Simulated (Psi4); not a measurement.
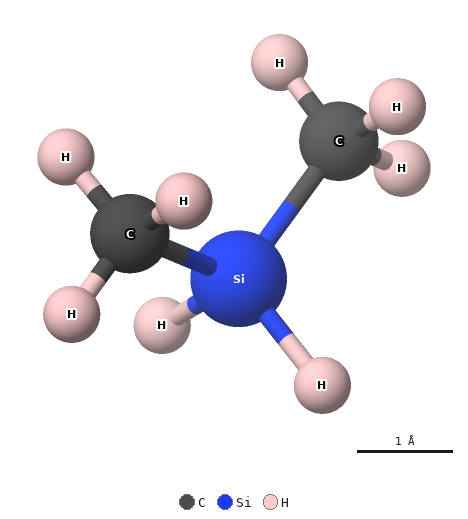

**Figure 1.** The structure (ball-and-stick view, seen at a tilt).

## C₂H₈Si: single-point calculation

System: C₂H₈Si.
Method: CCSD/6-31G*, RHF (Psi4 1.11).

The geometry comes from this level: PBE0-D4/def2-TZVP.

### The input (calc.py)
```python
import psi4

psi4.set_memory(1600000000)
psi4.set_num_threads(1)
psi4.set_output_file('output.dat', False)

m = psi4.geometry("""
C     -1.050200     0.967200    -0.661200
Si    -0.309200    -0.653200    -0.087600
C      1.346600    -0.392300     0.745700
H     -2.015800     0.806900    -1.146100
H     -0.391700     1.464600    -1.377800
H     -1.204900     1.644900     0.182100
H     -0.139900    -1.564200    -1.256100
H     -1.245100    -1.319300     0.863300
H      2.058200     0.075200     0.060400
H      1.772600    -1.342000     1.077400
H      1.244800     0.255200     1.620300
units angstrom
symmetry c1
""")

psi4.set_options({
    'basis': '6-31G*',
    'scf_type': 'pk',
    'num_frozen_docc': 7,
    'diis': False,
    'scf_initial_accelerator': 'none',
    'maxiter': 80,
})

e_tot, wfn = psi4.energy('ccsd', molecule=m, return_wfn=True)
print(f'ccsd energy: {e_tot:.10f} Eh')
for k, v in sorted(psi4.core.scalar_variables().items()):
    print(f'{k:45s} {v:18.10f}')
```

Launch command:
```bash
python calc.py
```

### Log
```
Psi4 1.11 release

   => Loading Basis Set <=

    Name: 6-31G*
    Role: ORBITAL
    Keyword: BASIS

         ---------------------------------------------------------
                                   SCF
                              RHF Reference
                        1 Threads,   1525 MiB Core
         ---------------------------------------------------------

  ==> Geometry <==

    Molecular point group: c1
    Full point group: C1

    Geometry (in Angstrom), charge = 0, multiplicity = 1:

       Center              X                  Y                   Z               Mass
    ------------   -----------------  -----------------  -----------------  -----------------
         C           -0.966674129046     1.156313111742    -0.637663923824    12.000000000000
         SI          -0.225674129046    -0.464086888258    -0.064063923824    27.976926534650
         C            1.430125870954    -0.203186888258     0.769236076176    12.000000000000
         H           -1.932274129046     0.996013111742    -1.122563923824     1.007825032230
         H           -0.308174129046     1.653713111742    -1.354263923824     1.007825032230
         H           -1.121374129046     1.834013111742     0.205636076176     1.007825032230
         H           -0.056374129046    -1.375086888258    -1.232563923824     1.007825032230
         H           -1.161574129046    -1.130186888258     0.886836076176     1.007825032230
         H            2.141725870954     0.264313111742     0.083936076176     1.007825032230
         H            1.856125870954    -1.152886888258     1.100936076176     1.007825032230
         H            1.328325870954     0.444313111742     1.643836076176     1.007825032230

  Running in c1 symmetry.

  Rotational constants: A =      0.56144  B =      0.19688  C =      0.16283 [cm^-1]
  Rotational constants: A =  16831.47247  B =   5902.31156  C =   4881.57153 [MHz]
  Nuclear repulsion =  114.158504220796615

  Charge       = 0
  Multiplicity = 1
  Electrons    = 34
  Nalpha       = 17
  Nbeta        = 17

  ==> Algorithm <==

  SCF Algorithm Type is PK.
  DIIS disabled.
  MOM disabled.
  Fractional occupation disabled.
  Guess Type is SAD.
  Energy threshold   = 1.00e-08
  Density threshold  = 1.00e-08
  Integral threshold = 1.00e-12

  ==> Primary Basis <==

  Basis Set: 6-31G*
    Blend: 6-31G*
    Number of shells: 36
    Number of basis functions: 65
    Number of Cartesian functions: 65
    Spherical Harmonics?: false
    Max angular momentum: 2

  ==> Integral Setup <==

  Using in-core PK algorithm.
   Calculation information:
      Number of atoms:                  11
      Number of AO shells:              36
      Number of primitives:             89
      Number of atomic orbitals:        65
      Number of basis functions:        65

      Integral cutoff                 1.00e-12
      Number of threads:                 1

  Performing in-core PK
  Using 4603170 doubles for integral storage.
  We computed 214949 shell quartets total.
  Whereas there are 222111 unique shell quartets.

  ==> DiskJK: Disk-Based J/K Matrices <==

    J tasked:                  Yes
    K tasked:                  Yes
    wK tasked:                  No
    Memory [MiB]:             1144
    Schwarz Cutoff:          1E-12

  Minimum eigenvalue in the overlap matrix is 8.8584913532E-03.
  Reciprocal condition number of the overlap matrix is 1.3782221461E-03.
    Using symmetric orthogonalization.

  ==> Pre-Iterations <==

  SCF Guess: Superposition of Atomic Densities via on-the-fly atomic UHF (no occupation information).

   -------------------------
    Irrep   Nso     Nmo
   -------------------------
     A         65      65
   -------------------------
    Total      65      65
   -------------------------

  ==> Iterations <==

                        Total Energy        Delta E     RMS |[F,P]|

   @RHF iter SAD:  -368.48445711497186   -3.68484e+02   0.00000e+00
   @RHF iter   1:  -369.22012103198102   -7.35664e-01   5.93807e-03
   @RHF iter   2:  -369.30408386672843   -8.39628e-02   2.48135e-03
   @RHF iter   3:  -369.31649802058473   -1.24142e-02   1.02914e-03
   @RHF iter   4:  -369.31863078080414   -2.13276e-03   4.65093e-04
   @RHF iter   5:  -369.31901449670806   -3.83716e-04   1.96915e-04
   @RHF iter   6:  -369.31908575387149   -7.12572e-05   8.89167e-05
   @RHF iter   7:  -369.31909918425447   -1.34304e-05   3.82321e-05
   @RHF iter   8:  -369.31910174339816   -2.55914e-06   1.71314e-05
   @RHF iter   9:  -369.31910223414792   -4.90750e-07   7.44298e-06
   @RHF iter  10:  -369.31910232868142   -9.45335e-08   3.31447e-06
   @RHF iter  11:  -369.31910234694431   -1.82629e-08   1.44946e-06
   @RHF iter  12:  -369.31910235047968   -3.53538e-09   6.42742e-07
   @RHF iter  13:  -369.31910235116516   -6.85475e-10   2.82223e-07
   @RHF iter  14:  -369.31910235129772   -1.32559e-10   1.24802e-07
   @RHF iter  15:  -369.31910235132409   -2.63753e-11   5.49380e-08
   @RHF iter  16:  -369.31910235132841   -4.32010e-12   2.42512e-08
   @RHF iter  17:  -369.31910235132955   -1.13687e-12   1.06921e-08
   @RHF iter  18:  -369.31910235132938    1.70530e-13   4.71451e-09
  Energy and wave function converged.

  ==> Post-Iterations <==

    Orbital Energies [Eh]
    ---------------------

    Doubly Occupied:

       1A    -68.750291     2A    -11.203909     3A    -11.203891
       4A     -6.108369     5A     -4.214799     6A     -4.214438
       7A     -4.214004     8A     -0.957123     9A     -0.926605
      10A     -0.669632    11A     -0.570000    12A     -0.565618
      13A     -0.545271    14A     -0.545168    15A     -0.451612
      16A     -0.446024    17A     -0.439319

    Virtual:

      18A      0.176854    19A      0.189189    20A      0.236427
      21A      0.244259    22A      0.279561    23A      0.280494
      24A      0.315829    25A      0.328873    26A      0.333760
      27A      0.336995    28A      0.430445    29A      0.456610
      30A      0.520176    31A      0.536784    32A      0.667347
      33A      0.695358    34A      0.772320    35A      0.813199
      36A      0.897394    37A      0.929530    38A      0.953442
      39A      0.973358    40A      1.000804    41A      1.038475
      42A      1.153016    43A      1.153030    44A      1.189478
      45A      1.189562    46A      1.201749    47A      1.225157
      48A      1.287325    49A      1.392644    50A      1.461460
      51A      1.473279    52A      1.509390    53A      1.979959
      54A      2.014175    55A      2.053869    56A      2.087546
      57A      2.463765    58A      2.563185    59A      2.600131
      60A      2.603392    61A      2.609789    62A      2.617696
      63A      3.345848    64A      4.587598    65A      4.636343

    Final Occupation by Irrep:
              A
    DOCC [    17 ]
    NA   [    17 ]
    NB   [    17 ]

  @RHF Final Energy:  -369.31910235132938

   => Energetics <=

    Nuclear Repulsion Energy =            114.1585042207966154
    One-Electron Energy =                -734.9030662987828464
    Two-Electron Energy =                 251.4254597266568112
    Total Energy =                       -369.3191023513293771

Computation Completed

Properties will be evaluated at   0.000000,   0.000000,   0.000000 [a0]

Properties computed using the SCF density matrix

 Multipole Moments:

 ------------------------------------------------------------------------------------
     Multipole            Electronic (a.u.)      Nuclear  (a.u.)        Total (a.u.)
 ------------------------------------------------------------------------------------

 L = 1.  Multiply by 2.5417464519 to convert [e a0] to [Debye]
 Dipole X            :         -0.5705025            0.6948138            0.1243113
 Dipole Y            :         -1.1719889            1.4281526            0.2561637
 Dipole Z            :         -0.1618742            0.1971487            0.0352745
 Magnitude           :                                                    0.2869102

 ------------------------------------------------------------------------------------

	total time  =          0 seconds =       0.00 minutes
 MINTS: Wrapper to libmints.

   Calculation information:
      Number of threads:                 1
      Number of atoms:                  11
      Number of AO shells:              36
      Number of SO shells:              36
      Number of primitives:             89
      Number of atomic orbitals:        65
      Number of basis functions:        65

      Number of irreps:                  1
      Integral cutoff                 1.00e-12
      Number of functions per irrep: [  65 ]

 OEINTS: Overlap, kinetic, potential, dipole, and quadrupole integrals
         stored in file 35.

      Computing two-electron integrals...done
      Computed 2240878 non-zero two-electron integrals.
        Stored in file 33.

	Wfn Parameters:
	--------------------
	Wavefunction         = CCSD
	Number of irreps     = 1
	Number of MOs        = 65
	Number of active MOs = 58
	AO-Basis             = NONE
	Semicanonical        = false
	Reference            = RHF
	Print Level          = 1

	IRREP	# MOs	# FZDC	# DOCC	# SOCC	# VIRT	# FZVR
	-----	-----	------	------	------	------	------
	 A	   65	    7	    10	    0	    48	    0
	Transforming integrals...
	IWL integrals will be deleted.
	(OO|OO)...
	Presorting SO-basis two-electron integrals.
	Sorting File: SO Ints (nn|nn) nbuckets = 1
	Constructing frozen core operators
	Starting first half-transformation.
	Sorting half-transformed integrals.
	First half integral transformation complete.
	Starting second half-transformation.
	Two-electron integral transformation complete.
	(OO|OV)...
	Starting second half-transformation.
	Two-electron integral transformation complete.
	(OO|VV)...
	Starting second half-transformation.
	Two-electron integral transformation complete.
	(OV|OO)...
	Starting first half-transformation.
	Sorting half-transformed integrals.
	First half integral transformation complete.
	Starting second half-transformation.
	Two-electron integral transformation complete.
	(OV|OV)...
	Starting second half-transformation.
	Two-electron integral transformation complete.
	(OV|VV)...
	Starting second half-transformation.
	Two-electron integral transformation complete.
	(VV|OO)...
	Starting first half-transformation.
	Sorting half-transformed integrals.
	First half integral transformation complete.
	Starting second half-transformation.
	Two-electron integral transformation complete.
	(VV|OV)...
	Starting second half-transformation.
	Two-electron integral transformation complete.
	(VV|VV)...
	Starting second half-transformation.
	Two-electron integral transformation complete.
	Frozen core energy     =   -420.77159179482732

	Size of irrep 0 of <ab|cd> integrals:      5.308 (MW) /     42.467 (MB)
	Total:                                     5.308 (MW) /     42.467 (MB)

	Size of irrep 0 of <ia|bc> integrals:      1.106 (MW) /      8.847 (MB)
	Total:                                     1.106 (MW) /      8.847 (MB)

	Size of irrep 0 of tijab amplitudes:       0.230 (MW) /      1.843 (MB)
	Total:                                     0.230 (MW) /      1.843 (MB)

	Nuclear Rep. energy          =    114.15850422079662
	SCF energy                   =   -369.31910235132938
	One-electron energy          =   -113.17928779833871
	Two-electron energy          =     50.47327302104122
	Reference energy             =   -369.31910235132818

	total time  =          1 seconds =       0.02 minutes
            **************************
            *                        *
            *        CCENERGY        *
            *                        *
            **************************

    Nuclear Rep. energy (wfn)     =  114.158504220796615
    SCF energy          (wfn)     = -369.319102351329377
    Reference energy    (file100) = -369.319102351328183

    Input parameters:
    -----------------
    Wave function   =     CCSD
    Reference wfn   =     RHF
    Brueckner       =     No
    Memory (Mbytes) =     1600.0
    Maxiter         =     80
    R_Convergence   =     1.0e-07
    E_Convergence   =     1.0e-06
    Restart         =     Yes
    DIIS            =     No
    AO Basis        =     NONE
    ABCD            =     NEW
    Cache Level     =     2
    Cache Type      =     LOW
    Print Level     =     1
    Num. of threads =     1
    # Amps to Print =     10
    Print MP2 Amps? =     No
    Analyze T2 Amps =     No
    Print Pair Ener =     No
    Local CC        =     No
    SCS-MP2         =     False
    SCSN-MP2        =     False
    SCS-CCSD        =     False

MP2 correlation energy -0.3447040509154413
                Solving CC Amplitude Equations
                ------------------------------
  Iter             Energy              RMS        T1Diag      D1Diag    New D1Diag    D2Diag
  ----     ---------------------    ---------   ----------  ----------  ----------   --------
     0        -0.344704050915441    0.000e+00    0.000000    0.000000    0.000000    0.118073
     1        -0.377820298042843    6.460e-02    0.007152    0.013392    0.013392    0.128905
     2        -0.388371337618106    2.156e-02    0.008469    0.016848    0.016848    0.133611
     3        -0.391164187284256    8.690e-03    0.009216    0.018771    0.018771    0.135148
     4        -0.392221760915907    3.839e-03    0.009537    0.019662    0.019662    0.135828
     5        -0.392620098710477    1.776e-03    0.009698    0.020105    0.020105    0.136117
     6        -0.392786176999401    8.521e-04    0.009776    0.020322    0.020322    0.136249
     7        -0.392856950619625    4.197e-04    0.009816    0.020430    0.020430    0.136310
     8        -0.392888357488008    2.111e-04    0.009836    0.020483    0.020483    0.136338
     9        -0.392902574184450    1.078e-04    0.009846    0.020510    0.020510    0.136352
    10        -0.392909160481388    5.575e-05    0.009851    0.020523    0.020523    0.136359
    11        -0.392912260638964    2.911e-05    0.009854    0.020530    0.020530    0.136362
    12        -0.392913743479321    1.532e-05    0.009855    0.020534    0.020534    0.136364
    13        -0.392914461707115    8.111e-06    0.009856    0.020535    0.020535    0.136364
    14        -0.392914813768510    4.318e-06    0.009856    0.020536    0.020536    0.136365
    15        -0.392914988062004    2.308e-06    0.009857    0.020537    0.020537    0.136365
    16        -0.392915075144622    1.239e-06    0.009857    0.020537    0.020537    0.136365
    17        -0.392915118997624    6.667e-07    0.009857    0.020537    0.020537    0.136365
    18        -0.392915141241118    3.597e-07    0.009857    0.020537    0.020537    0.136365
    19        -0.392915152595291    1.945e-07    0.009857    0.020537    0.020537    0.136365
    20        -0.392915158424756    1.054e-07    0.009857    0.020537    0.020537    0.136365
    21        -0.392915161433249    5.717e-08    0.009857    0.020537    0.020537    0.136365

    Iterations converged.

    Largest TIA Amplitudes:
              7   2         0.0124138510
              9   0        -0.0114271165
              3   2        -0.0112652151
              9  28         0.0105810167
              8   1        -0.0100894244
              2   9         0.0100497327
              4   4        -0.0088269433
              6  26         0.0079703993
              5   0         0.0075165203
              4   1         0.0074349174

    Largest TIjAb Amplitudes:
      7   7   2   2        -0.0271905271
      7   7   9   9        -0.0271436997
      2   2   9   9        -0.0255262822
      7   7  10  10        -0.0222862593
      6   6   6   6        -0.0215024234
      8   8   9   9        -0.0203724833
      2   7   9  10        -0.0200859255
      7   2  10   9        -0.0200859255
      5   5   7   7        -0.0197777915
      4   4   7   7        -0.0190792128

    SCF energy       (wfn)                    = -369.319102351329377
    Reference energy (file100)                = -369.319102351328183

    Opposite-spin MP2 correlation energy      =   -0.272318913070117
    Same-spin MP2 correlation energy          =   -0.072385137845325
    Singles MP2 correlation energy            =   -0.000000000000000
    MP2 correlation energy                    =   -0.344704050915441
      * MP2 total energy                      = -369.663806402243608

    Opposite-spin CCSD correlation energy     =   -0.322985908776229
    Same-spin CCSD correlation energy         =   -0.069929252657019
    Singles CCSD correlation energy           =    0.000000000000000
    CCSD correlation energy                   =   -0.392915161433249
      * CCSD total energy                     = -369.712017512761406
```

### Standard output
```
ccsd energy: -369.7120175128 Eh
CC D1 DIAGNOSTIC                                    0.0205372499
CC D2 DIAGNOSTIC                                    0.1363652769
CC NEW D1 DIAGNOSTIC                                0.0205372499
CC T1 DIAGNOSTIC                                    0.0098569071
CCSD CORRELATION ENERGY                            -0.3929151614
CCSD DOUBLES ENERGY                                -0.3929151614
CCSD ITERATIONS                                    21.0000000000
CCSD OPPOSITE-SPIN CORRELATION ENERGY              -0.3229859088
CCSD SAME-SPIN CORRELATION ENERGY                  -0.0699292527
CCSD SINGLES ENERGY                                 0.0000000000
CCSD TOTAL ENERGY                                -369.7120175128
CURRENT CORRELATION ENERGY                         -0.3929151614
CURRENT ENERGY                                   -369.7120175128
CURRENT REFERENCE ENERGY                         -369.3191023513
DD SOLVATION ENERGY                                 0.0000000000
HF KINETIC ENERGY                                 369.1806312888
HF POTENTIAL ENERGY                              -738.4997336401
HF TOTAL ENERGY                                  -369.3191023513
HF VIRIAL RATIO                                     2.0003750767
MP2 CORRELATION ENERGY                             -0.3447040509
MP2 DOUBLES ENERGY                                 -0.3447040509
MP2 OPPOSITE-SPIN CORRELATION ENERGY               -0.2723189131
MP2 SAME-SPIN CORRELATION ENERGY                   -0.0723851378
MP2 SINGLES ENERGY                                 -0.0000000000
MP2 TOTAL ENERGY                                 -369.6638064022
NUCLEAR REPULSION ENERGY                          114.1585042208
ONE-ELECTRON ENERGY                              -734.9030662988
PCM POLARIZATION ENERGY                             0.0000000000
PE ENERGY                                           0.0000000000
SCF ITERATION ENERGY                             -369.3191023513
SCF ITERATIONS                                     18.0000000000
SCF TOTAL ENERGY                                 -369.3191023513
TWO-ELECTRON ENERGY                               251.4254597267
```

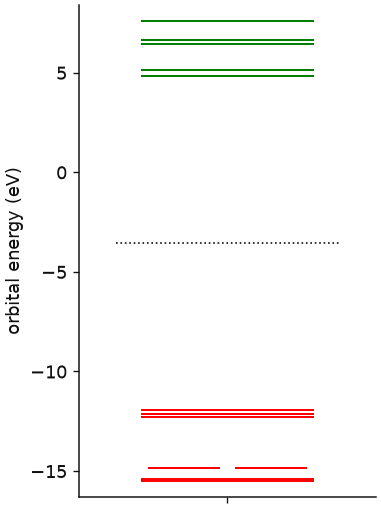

**Figure 2.** Orbital energies near the frontier (SCF reference); the dotted line parts filled from empty levels, and levels within 0.02 eV of each other stand side by side. Highest filled −11.95 eV, lowest empty 4.81 eV, 16.76 eV apart.

### Key numbers

| quantity | value |
| --- | --- |
| outcome | converged |
| total energy | −369.712018 hartree |
| SCF energy | −369.319102 hartree |
| MP2 energy | −369.663806 hartree |
| CCSD energy | −369.712018 hartree |
| correlation energy | −0.392915 hartree |
| basis functions | 65 |
| T1 diagnostic | 0.010 |
| HOMO of the SCF reference | −11.95 eV |
| LUMO of the SCF reference | 4.81 eV |
| hardware | 1 thread of Intel Xeon (Sapphire Rapids), 16 GiB of memory available, shared host |
| wall time | 8.7 s |
| peak memory | 0.28 GiB |
